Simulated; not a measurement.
# How BaSO (model structure) absorbs and reflects light

What colour and refractive index does BaSO (model structure) have at this level of theory? The structure is a model built here, which may or may not match a known phase. It was built so: 1 of the 2 O atoms of the cell replaced by S in the I4/mmm structure of BaO2.

Method: DFT, PBE, plane-wave PAW, default files, scalar-relativistic, independent-particle optical response without local fields.

### 1. The starting structure

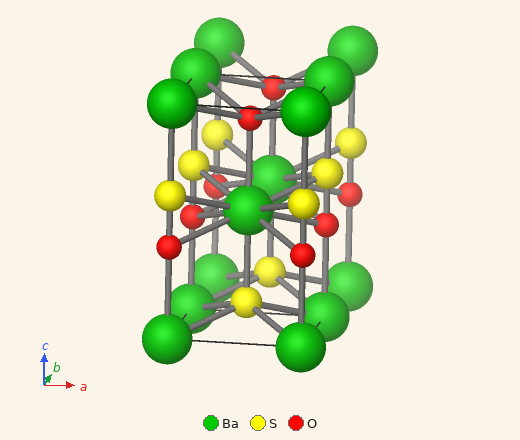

The cell as given, slightly off an axis (barium green, sulfur yellow, oxygen red). 1×2×1 cells are drawn. This picture shows the conventional cell, with its axes. Some periodic images of atoms are drawn too.

Coordinates:

```cif
data_structure
_symmetry_space_group_name_H-M 'P 1'
_symmetry_Int_Tables_number 1
_cell_length_a 4.7635
_cell_length_b 4.7635
_cell_length_c 4.7635
_cell_angle_alpha 127.869
_cell_angle_beta 127.869
_cell_angle_gamma 76.838
_cell_volume 65.40
loop_
_atom_site_label
_atom_site_type_symbol
_atom_site_fract_x
_atom_site_fract_y
_atom_site_fract_z
_atom_site_occupancy
Ba1 Ba 0.00000 0.00000 0.00000 1
S2 S 0.60930 0.60930 0.00000 1
O3 O 0.39070 0.39070 0.00000 1
```

### 2. Relaxation

Spectra hang on bond lengths, so the cell is first brought to its minimum.

This step: DFT, PBE, plane-wave PAW, default files, scalar-relativistic, relaxation.

The input, input.yaml:

```yaml
crystal:
  lattice:
    - [-2.09307112, 2.09307112, 3.73213697]
    - [2.09307112, -2.09307112, 3.73213697]
    - [2.09307112, 2.09307112, -3.73213697]
  atoms:
    - { symbol: Ba, position: [0.0, 0.0, 0.0] }
    - { symbol: S, position: [0.6093, 0.6093, 0.0] }
    - { symbol: O, position: [0.3907, 0.3907, 0.0] }
kpoints:
  mp_grid: { grid: [8, 8, 8] }
scf:
  occupations: { method: fermi_dirac, width: 0.05 }
hamiltonian:
  xc: pbe
  pseudopotentials: { kind: paw }
output:
  forces: true
  stress: true
relax:
  f_tol: 0.02
  max_steps: 50
  cell: {}
```

The run is started by

```bash
$ dft run input.yaml --threads 2 --pin off --max-ram 5120MiB --backend cpu --events-out ev --progress --plain --runs-dir out
```

Numbers of over 12 decimals in the logs are rounded to 6 here.

Log:

```text
Engine: dft, aarch64-unknown-linux-gnu
Pseudopotentials: kind: paw
Pseudopotential: Ba, paw, valence charge 10, recommended cutoff 420 eV (normal), Ba.paw
Pseudopotential: S, paw, valence charge 6, recommended cutoff 420 eV (normal), S.paw
Pseudopotential: O, paw, valence charge 6, recommended cutoff 420 eV (normal), O.paw
Functional definition: PBE
  parameter kappa = 0.804
  parameter beta = 0.066725
  exchange = pbe_x(kappa = kappa, mu = beta*pi^2/3)
  correlation = pbe_c(beta = beta)
Crystal: 3 atoms, lattice volume = 65.401 Å³
Basis set: ecut = 420 eV, 1257 PW (Γ), exchange–correlation on 64×64×64 points (8 copies of the dense FFT grid, shifted against one another)
Bands: 15, of which v1, the nominal top of the filled ones, is band 11 counted from 1 (10 counted from 0)
Symmetry: 8 space group operations
Space group: I4mm (ITA 107), of the structure as read, at distance tolerance 4.0e-5 Å
k-points: 59 of 512 (time reversal used)
Non-local potential: Ba, projectors of the file, l = 0: 3, l = 1: 2, l = 2: 2, l = 3: 2
Non-local potential: S, projectors of the file, l = 0: 2, l = 1: 2, l = 2: 2
Non-local potential: O, projectors of the file, l = 0: 2, l = 1: 2, l = 2: 1
PAW form: soft (Blöchl's): semilocal exchange-correlation on the pseudo side does not see the compensation charge
PAW one-centre angular grid: Ba, 194 points (default); XC on 64 Gauss nodes
PAW one-centre angular grid: S, 110 points (default); XC on 64 Gauss nodes
PAW one-centre angular grid: O, 110 points (default); XC on 64 Gauss nodes
Initial density: superposition of atomic densities (neutral atoms: chi_scale 0, normalization atom), corrected by the library's trained network
Initial wavefunctions: pseudopotential atomic-orbital guess
Functional: x = pbe(κ = 0.804, μ = 0.219515), c = pbe(β = 0.066725)
SCF iter   1: F=—  HF=-7421.366284 eV  |F-HF|=—  |Δ(HF+E_count)|=         —  Δρ=3.67e-3  dr2=1.17e-2  ethr=1.77e-3  ⟨swp⟩=8.0  Hψ=6602  notcnv=0
preconditioner: auto → none  [insulator: Δε(μ)=0.906 eV  Ē_g=12.550 eV  σ=0.050 eV  W_gap=1.00  n_scr=14 (ndim 8)  ℏωp=20.5 eV  f_vac=0.004  D(μ)=0.00/eV (n_scr^D=0)  ε∞_Penn≈3.7]
SCF iter   2: F=—  HF=-7421.364624 eV  |F-HF|=—  |Δ(HF+E_count)|=   1.66e-3  Δρ=1.45e-3  dr2=1.11e-3  ethr=5.33e-5  ⟨swp⟩=2.1  Hψ=1890  notcnv=0
SCF iter   3: F=—  HF=-7421.365480 eV  |F-HF|=—  |Δ(HF+E_count)|=   8.56e-4  Δρ=5.59e-4  dr2=1.58e-4  ethr=5.03e-6  ⟨swp⟩=2.6  Hψ=1412  notcnv=0
SCF iter   4: F=—  HF=-7421.365703 eV  |F-HF|=—  |Δ(HF+E_count)|=   2.22e-4  Δρ=7.42e-5  dr2=1.99e-6  ethr=7.20e-7  ⟨swp⟩=2.2  Hψ=1423  notcnv=0
SCF iter   5: F=—  HF=-7421.365694 eV  |F-HF|=—  |Δ(HF+E_count)|=   8.61e-6  Δρ=1.14e-5  dr2=5.84e-8  ethr=9.07e-9  ⟨swp⟩=2.0  Hψ=1490  notcnv=0
SCF iter   6: F=-7421.365694 eV  HF=-7421.365694 eV  |F-HF|=7.10e-10  |Δ(HF+E_count)|=   9.41e-8  Δρ=2.69e-6  dr2=4.60e-9  ethr=2.65e-10  ⟨swp⟩=3.1  Hψ=3568  notcnv=0
SCF 1 converged in 6 iterations: F = -7421.365694 eV  dr2 = 4.60e-9
  greatest PAW one-centre occupation: 0.954 electrons in one spin orbital (limit 2), on the Ba atom at site 0 (counted from 0), in its partial waves of l = 0
relax step   1: F+E_penalty+E_count = -7421.36569420 eV  Δ(F+E_penalty+E_count) = +0.000e0 eV  max|allowed force component| = 1.350e0 eV/Å  Δτ_max = 0.0000 Å  P = +4.056 GPa  Ω = 65.401 Å³  (6 SCF iters, dr2 threshold 1.00e-7 eV, accepted)
Crystal: 3 atoms, lattice volume = 71.261 Å³
Basis set: ecut = 420 eV, 1397 PW (Γ), exchange–correlation on 64×64×64 points (8 copies of the dense FFT grid, shifted against one another)
Initial density: handed on by an earlier stage of this run
Initial wavefunctions: those handed on with the density
iter 1 solved again at ethr=3.70e-4 eV; its pass at ethr=3.10e-3 eV (dr2=8.14e-2 eV) is discarded
SCF iter   1: F=—  HF=-7421.429985 eV  |F-HF|=—  |Δ(HF+E_count)|=         —  Δρ=9.99e-3  dr2=8.13e-2  ethr=3.70e-4  ⟨swp⟩=1.1  Hψ=7218  notcnv=0
preconditioner: auto → none  [insulator: Δε(μ)=1.180 eV  Ē_g=11.113 eV  σ=0.050 eV  W_gap=1.00  n_scr=14 (ndim 8)  ℏωp=18.7 eV  f_vac=0.018  D(μ)=0.00/eV (n_scr^D=0)  ε∞_Penn≈3.8]
SCF iter   2: F=—  HF=-7421.416428 eV  |F-HF|=—  |Δ(HF+E_count)|=   1.36e-2  Δρ=7.63e-3  dr2=3.31e-2  ethr=3.70e-4  ⟨swp⟩=3.0  Hψ=1703  notcnv=0
SCF iter   3: F=—  HF=-7421.410853 eV  |F-HF|=—  |Δ(HF+E_count)|=   5.58e-3  Δρ=3.17e-3  dr2=4.89e-3  ethr=1.51e-4  ⟨swp⟩=2.9  Hψ=1768  notcnv=0
SCF iter   4: F=—  HF=-7421.410438 eV  |F-HF|=—  |Δ(HF+E_count)|=   4.15e-4  Δρ=1.31e-3  dr2=4.18e-4  ethr=2.22e-5  ⟨swp⟩=2.2  Hψ=1417  notcnv=0
SCF iter   5: F=—  HF=-7421.410636 eV  |F-HF|=—  |Δ(HF+E_count)|=   1.98e-4  Δρ=3.37e-4  dr2=3.75e-5  ethr=1.90e-6  ⟨swp⟩=2.3  Hψ=1359  notcnv=0
SCF iter   6: F=—  HF=-7421.410646 eV  |F-HF|=—  |Δ(HF+E_count)|=   1.03e-5  Δρ=5.56e-5  dr2=1.16e-6  ethr=1.71e-7  ⟨swp⟩=2.2  Hψ=1314  notcnv=0
SCF iter   7: F=-7421.410648 eV  HF=-7421.410648 eV  |F-HF|=8.97e-8  |Δ(HF+E_count)|=   1.81e-6  Δρ=8.92e-6  dr2=4.81e-8  ethr=1.36e-9  ⟨swp⟩=5.4  Hψ=3760  notcnv=0
SCF 2 converged in 7 iterations: F = -7421.410648 eV  dr2 = 4.81e-8
relax step   2: F+E_penalty+E_count = -7421.41064805 eV  Δ(F+E_penalty+E_count) = -4.495e-2 eV  max|allowed force component| = 1.065e0 eV/Å  Δτ_max = 0.0710 Å  P = -0.255 GPa  Ω = 71.261 Å³  energy of the carried Pulay correction = -6.744e-3 eV  (7 SCF iters, dr2 threshold 3.00e-7 eV, accepted)
Crystal: 3 atoms, lattice volume = 70.320 Å³
Basis set: ecut = 420 eV, 1373 PW (Γ), exchange–correlation on 64×64×64 points (8 copies of the dense FFT grid, shifted against one another)
iter 1 solved again at ethr=1.53e-4 eV; its pass at ethr=3.10e-3 eV (dr2=3.37e-2 eV) is discarded
SCF iter   1: F=—  HF=-7421.464111 eV  |F-HF|=—  |Δ(HF+E_count)|=         —  Δρ=1.25e-2  dr2=3.52e-2  ethr=1.53e-4  ⟨swp⟩=1.4  Hψ=7278  notcnv=0
preconditioner: auto → none  [insulator: Δε(μ)=1.058 eV  Ē_g=12.278 eV  σ=0.050 eV  W_gap=1.00  n_scr=14 (ndim 8)  ℏωp=19.8 eV  f_vac=0.008  D(μ)=0.00/eV (n_scr^D=0)  ε∞_Penn≈3.6]
SCF iter   2: F=—  HF=-7421.457931 eV  |F-HF|=—  |Δ(HF+E_count)|=   6.18e-3  Δρ=5.41e-3  dr2=3.43e-3  ethr=1.53e-4  ⟨swp⟩=3.2  Hψ=1756  notcnv=0
SCF iter   3: F=—  HF=-7421.458567 eV  |F-HF|=—  |Δ(HF+E_count)|=   6.35e-4  Δρ=1.55e-3  dr2=2.59e-4  ethr=1.56e-5  ⟨swp⟩=2.1  Hψ=1481  notcnv=0
SCF iter   4: F=—  HF=-7421.458674 eV  |F-HF|=—  |Δ(HF+E_count)|=   1.07e-4  Δρ=1.69e-4  dr2=6.55e-6  ethr=1.18e-6  ⟨swp⟩=1.9  Hψ=1316  notcnv=0
iter 5 did not close the SCF: its close was put off for the readings that it lacked (scf_convergence_deferred on its scf_iter line)
SCF iter   5: F=-7421.458674 eV  HF=-7421.458674 eV  |F-HF|=7.54e-9  |Δ(HF+E_count)|=   7.25e-7  Δρ=2.33e-5  dr2=1.94e-7  ethr=2.98e-8  ⟨swp⟩=2.1  Hψ=1515  notcnv=0
SCF iter   6: F=-7421.458675 eV  HF=-7421.458675 eV  |F-HF|=1.07e-9  |Δ(HF+E_count)|=   6.22e-8  Δρ=4.21e-6  dr2=7.33e-9  ethr=8.81e-10  ⟨swp⟩=3.9  Hψ=3550  notcnv=0
SCF 3 converged in 6 iterations: F = -7421.458675 eV  dr2 = 7.33e-9
relax step   3: F+E_penalty+E_count = -7421.45867455 eV  Δ(F+E_penalty+E_count) = -4.803e-2 eV  max|allowed force component| = 4.878e-1 eV/Å  Δτ_max = 0.0755 Å  P = +0.054 GPa  Ω = 70.320 Å³  energy of the carried Pulay correction = -5.700e-3 eV  (6 SCF iters, dr2 threshold 3.00e-7 eV, accepted)
[... from here on, the SCF cycles and remarks between the steps are left out ...]
relax step   4: F+E_penalty+E_count = -7421.37691452 eV  Δ(F+E_penalty+E_count) = +8.176e-2 eV  max|allowed force component| = 1.159e0 eV/Å  Δτ_max = 0.1961 Å  P = +3.194 GPa  Ω = 70.214 Å³  energy of the carried Pulay correction = -5.581e-3 eV  (7 SCF iters, dr2 threshold 3.00e-7 eV, rejected (line search))
relax step   5: F+E_penalty+E_count = -7421.47123455 eV  Δ(F+E_penalty+E_count) = -1.256e-2 eV  max|allowed force component| = 2.037e-1 eV/Å  Δτ_max = 0.0301 Å  P = -0.237 GPa  Ω = 70.696 Å³  energy of the carried Pulay correction = -6.118e-3 eV  (10 SCF iters, accepted)
relax step   6: F+E_penalty+E_count = -7421.47946964 eV  Δ(F+E_penalty+E_count) = -8.235e-3 eV  max|allowed force component| = 1.215e-1 eV/Å  Δτ_max = 0.0376 Å  P = -0.106 GPa  Ω = 71.121 Å³  energy of the carried Pulay correction = -6.589e-3 eV  (6 SCF iters, dr2 threshold 3.00e-7 eV, accepted)
relax step   7: F+E_penalty+E_count = -7421.48088389 eV  Δ(F+E_penalty+E_count) = -1.414e-3 eV  max|allowed force component| = 8.516e-3 eV/Å  Δτ_max = 0.0209 Å  P = +0.022 GPa  Ω = 71.292 Å³  energy of the carried Pulay correction = -6.778e-3 eV  (6 SCF iters, dr2 threshold 3.00e-7 eV, accepted)
relax step   8: F+E_penalty+E_count = -7421.48091330 eV  Δ(F+E_penalty+E_count) = -2.941e-5 eV  max|allowed force component| = 6.037e-4 eV/Å  Δτ_max = 0.0016 Å  P = +0.005 GPa  Ω = 71.281 Å³  energy of the carried Pulay correction = -6.766e-3 eV  (5 SCF iters, dr2 threshold 9.97e-9 eV, accepted)
relax step   9: F+E_penalty+E_count = -7421.49523687 eV  Δ(F+E_penalty+E_count) = -1.432e-2 eV  max|allowed force component| = 1.925e-3 eV/Å  Δτ_max = 0.0000 Å  P = +0.302 GPa  Ω = 71.281 Å³  stress off target by 4.08e-1 GPa  SCF on the basis re-selected at this cell (its energy is not comparable with the rows above)  (8 SCF iters)
relax step  10: F+E_penalty+E_count = -7421.49338041 eV  Δ(F+E_penalty+E_count) = +1.856e-3 eV  max|allowed force component| = 3.816e-2 eV/Å  Δτ_max = 0.0123 Å  P = -0.361 GPa  Ω = 72.826 Å³  energy of the carried Pulay correction = -1.979e-3 eV  (6 SCF iters, dr2 threshold 3.00e-7 eV, accepted)
relax step  11: F+E_penalty+E_count = -7421.49515377 eV  Δ(F+E_penalty+E_count) = -1.773e-3 eV  max|allowed force component| = 5.151e-3 eV/Å  Δτ_max = 0.0014 Å  P = -0.002 GPa  Ω = 72.182 Å³  energy of the carried Pulay correction = -1.110e-3 eV  (5 SCF iters, dr2 threshold 3.00e-7 eV, accepted)
iter 1 solved again at ethr=5.26e-7 eV; its pass at ethr=3.10e-3 eV (dr2=1.16e-4 eV) is discarded
SCF iter   1: F=—  HF=-7421.496251 eV  |F-HF|=—  |Δ(HF+E_count)|=         —  Δρ=8.27e-5  dr2=6.95e-7  ethr=5.26e-7  ⟨swp⟩=2.9  Hψ=8743  notcnv=0
preconditioner: auto → none  [insulator: Δε(μ)=1.274 eV  Ē_g=12.233 eV  σ=0.050 eV  W_gap=1.00  n_scr=14 (ndim 8)  ℏωp=19.5 eV  f_vac=0.019  D(μ)=0.00/eV (n_scr^D=0)  ε∞_Penn≈3.6]
SCF iter   2: F=—  HF=-7421.496284 eV  |F-HF|=—  |Δ(HF+E_count)|=   3.37e-5  Δρ=4.32e-5  dr2=4.18e-7  ethr=3.16e-9  ⟨swp⟩=2.0  Hψ=1507  notcnv=0
SCF iter   3: F=—  HF=-7421.496293 eV  |F-HF|=—  |Δ(HF+E_count)|=   8.38e-6  Δρ=2.68e-5  dr2=1.89e-7  ethr=1.90e-9  ⟨swp⟩=2.0  Hψ=1285  notcnv=0
SCF iter   4: F=—  HF=-7421.496296 eV  |F-HF|=—  |Δ(HF+E_count)|=   3.65e-6  Δρ=4.45e-6  dr2=7.09e-9  ethr=8.58e-10  ⟨swp⟩=2.0  Hψ=1475  notcnv=0
SCF iter   5: F=—  HF=-7421.496297 eV  |F-HF|=—  |Δ(HF+E_count)|=   8.31e-8  Δρ=1.23e-6  dr2=5.80e-10  ethr=3.22e-11  ⟨swp⟩=2.0  Hψ=1183  notcnv=0
SCF iter   6: F=-7421.496297 eV  HF=-7421.496297 eV  |F-HF|=2.36e-11  |Δ(HF+E_count)|=   1.32e-9  Δρ=2.13e-7  dr2=2.54e-11  ethr=1.00e-12  ⟨swp⟩=5.0  Hψ=4926  notcnv=0
SCF 12 converged in 6 iterations: F = -7421.496297 eV  dr2 = 2.54e-11
relax step  12: F+E_penalty+E_count = -7421.49629656 eV  Δ(F+E_penalty+E_count) = -1.143e-3 eV  max|allowed force component| = 5.111e-3 eV/Å  Δτ_max = 0.0000 Å  P = +0.004 GPa  Ω = 72.182 Å³  stress off target by 1.61e-2 GPa  SCF on the basis re-selected at this cell (its energy is not comparable with the rows above)  (6 SCF iters)
basis re-selected at this cell: Δ(F+E_penalty+E_count) = -1.143e-3 eV, ΔP = +0.007 GPa vs the last step (what re-selecting the basis moved, of the pressure what is left beyond the Pulay correction that the steps carried, after the strain that the cell walked since its last selection, with what the two solves' SCF thresholds leave and, on support functions, any second-order correction that the steps lacked; it is no m [...]
SCF converged after 6 iterations
Free energy (F): -7421.496297 eV
Harris-Foulkes:  -7421.496297 eV  (|F-HF|=2.36e-11)
Internal energy: -7421.496297 eV  (E = F + TS)
E sigma→0 (E₀):  -7421.496297 eV
Entropy (-TS):   -0.000000 eV (-0.000 meV/atom)
Fermi energy:    7.695712 eV
--- Per-component energies (eV) ---
  E_band       = -66.399230
  E_kinetic    = 451.907071
  E_local      = -858.108803  (includes V_loc(G=0)·N_el)
  E_nonlocal   = 133.281610
  E_hartree    = 300.609676
  E_xc         = -340.195687
  E_vxc        = -318.758900  (∫ρ·V_xc dr)
  E_paw        = -5983.764939  (= ΣΔE_a)
  E_vpaw       = -75.941977  (= ΣTr[D̂ρ^β])
  E_aug_tail   = 0.002393  (compensation charges beyond the density's cutoff)
  E_ewald      = -1125.227617
  E_smearing   = -0.000000  (= −TS)
  E_closure    = 0.000000  (closes the sum)
  Σ components = -7421.496297   (vs F -7421.496297, Δ=0.00e0)
--- Forces (eV/Å), atoms counted from 1 ---
  atom   1  Ba     0.00000000     0.00000000    -0.00511040
  atom   2  S     -0.00000000     0.00000000     0.00464915
  atom   3  O     -0.00000000     0.00000000     0.00046264
  max |Σ_I F_I| component: 1.39e-6 eV/Å
--- Stress (GPa, compression-positive) ---
        0.014363       0.000000       0.000000
        0.000000       0.014363       0.000000
        0.000000      -0.000000      -0.016096
  P = ⅓ Tr σ = 0.0042 GPa (0.042 kbar)
--- Relaxed structure (10 steps of the walk, 9 accepted, 2 SCFs on fresh bases) ---
  F+E_penalty+E_count = -7421.49629656 eV   max|allowed force component| = 5.111e-3 eV/Å   (the final SCF, on the basis selected at the relaxed cell)
  cell:  # Å, volume = 72.1816 Å³
    - [-2.204665, 2.204665, 3.712628]
    - [2.204665, -2.204665, 3.712628]
    - [2.204665, 2.204665, -3.712628]
  atoms:
    - { symbol: Ba, position: [0.033116, 0.033116, 0] }
    - { symbol: S, position: [0.596845, 0.596845, 0] }
    - { symbol: O, position: [0.370039, 0.370039, 0] }
```

Elapsed: 42 s, on 2 threads of Arm Neoverse V2, shared host; peak memory 0.43 GiB.

Step by step:

```
step  energy less that of the first step (eV)  largest force component (eV/Å)  pressure (GPa)  volume (Å³)
   1                                   0.0000                          1.3500            4.06        65.40
   2                                  -0.0450                          1.0652           -0.26        71.26
   3                                  -0.0930                          0.4878            0.05        70.32
   4                                  -0.0112                          1.1586            3.19        70.21
   5                                  -0.1055                          0.2037           -0.24        70.70
   6                                  -0.1138                          0.1215           -0.11        71.12
   7                                  -0.1152                          0.0085            0.02        71.29
   8                                  -0.1152                          0.0006            0.01        71.28
  9*                                  -0.1295                          0.0019            0.30        71.28
  10                                  -0.1277                          0.0382           -0.36        72.83
  11                                  -0.1295                          0.0052            0.00        72.18
 12*                                  -0.1306                          0.0051            0.00        72.18
```

Relaxation steps marked * repeat the geometry before them on a plane-wave basis chosen anew for their cell, so energy and pressure can jump there. Relaxation step 4 was tried and not accepted.

Forces are held to the 8 operations that the run works with; a distortion that breaks them can't arise in this run.

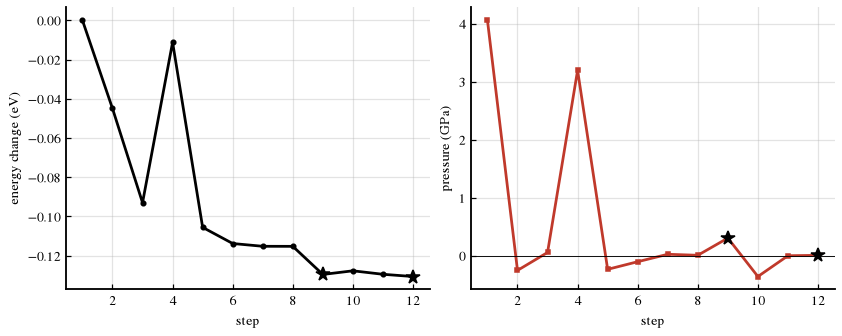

Energy and pressure along the relaxation. Stars mark steps on a basis chosen anew.

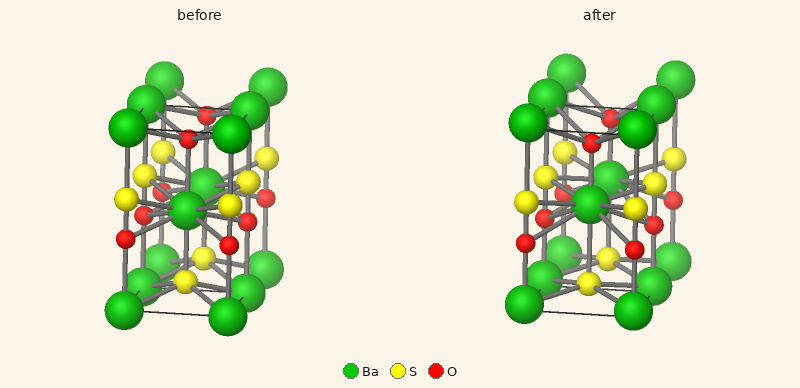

Before and after, at one scale.

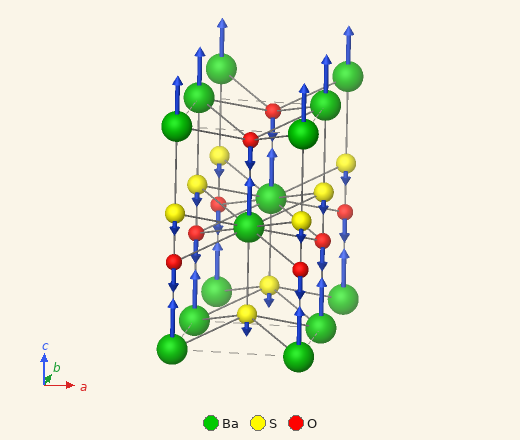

Displacements in the relaxation, exaggerated, measured against the changing cell; the longest in the cell stands for 0.25 Å. 1×2×1 conventional cells are drawn. Some periodic images of atoms are drawn too.

| conventional cell, symmetrised | before | after | change |
| --- | --- | --- | --- |
| a (Å) | 4.186 | 4.409 | +5.3 % |
| b (Å) | 4.186 | 4.409 | +5.3 % |
| c (Å) | 7.464 | 7.425 | -0.5 % |
| volume (Å³/atom) | 21.80 | 24.06 | +10.4 % |

The atoms that moved most (Å, as changes of fractional coordinates times the final cell):

```
atom     dx     dy      dz  length
 Ba1  0.000  0.000   0.246   0.246
  O3  0.000  0.000  -0.153   0.153
  S2  0.000  0.000  -0.092   0.092
```

Final coordinates:

```cif
data_structure
_symmetry_space_group_name_H-M 'P 1'
_symmetry_Int_Tables_number 1
_cell_length_a 4.8482
_cell_length_b 4.8482
_cell_length_c 4.8482
_cell_angle_alpha 125.903
_cell_angle_beta 125.903
_cell_angle_gamma 80.047
_cell_volume 72.18
loop_
_atom_site_label
_atom_site_type_symbol
_atom_site_fract_x
_atom_site_fract_y
_atom_site_fract_z
_atom_site_occupancy
Ba1 Ba 0.03312 0.03312 0.00000 1
S2 S 0.59684 0.59684 0.00000 1
O3 O 0.37004 0.37004 0.00000 1
```

The relaxation ends with a largest force component of 0.0051 eV/Å and a pressure of 0.00 GPa.

[end of part 1 of 3]

[Logs are printed without paths, hosts, clocks, repeated set-up lines and the standing remarks that a program may print on its own settings, such as how far it seeks lower states.]

[Hosts, paths, dates, database ids (printed as entryN), source tags and the programs' standing remarks are cut or masked in the printed files.]
